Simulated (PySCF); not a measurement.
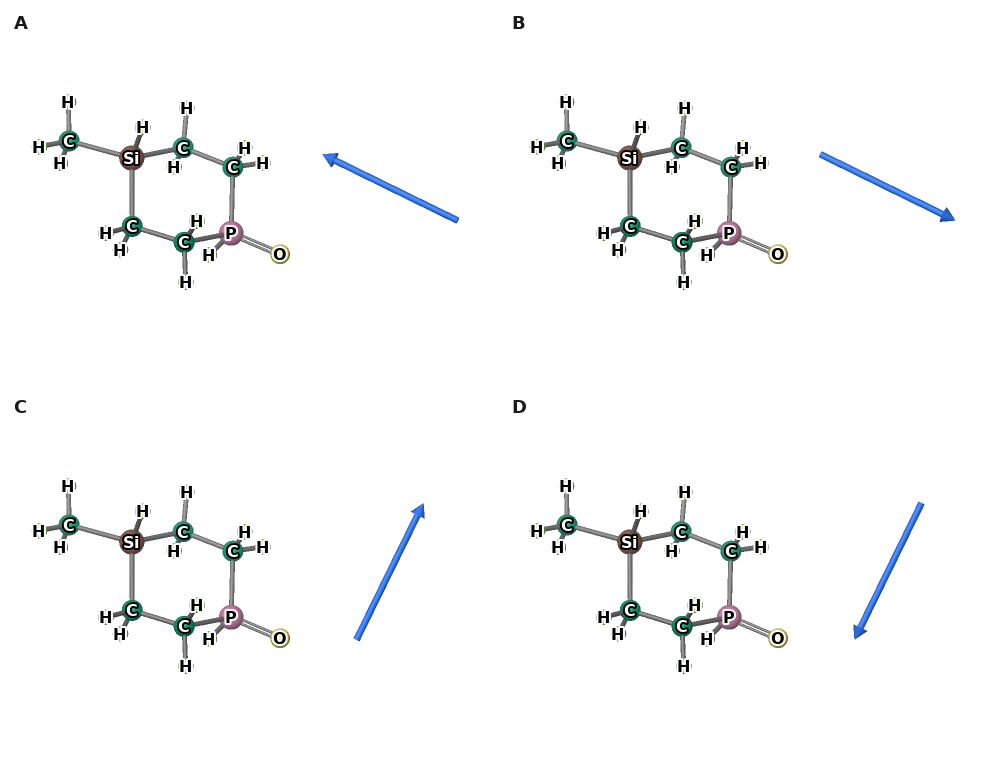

The same molecule four times, each with an arrow. The geometry was computed by an optimisation with GFN2-xTB. No frequency run is at hand to confirm it as a minimum. Properties computed with PBE0/pcSseg-1, gas phase (PySCF 2.14.0).

Question: Which arrow points along the dipole moment, from the negative to the positive end?

Answer: A. The dipole moment is 4.68 D.

The geometry is semi-empirical. Around P, Si such bond lengths and angles can be off by a tenth of an ångström or more and by several degrees, and values that hang on the shape move with them.

The PBE0/pcSseg-1 NMR shielding run behind this (21 atoms in its input) took 39 s on one thread of Arm Neoverse V1, with a peak memory of 0.94 GiB. The host was shared, so the time is rough.
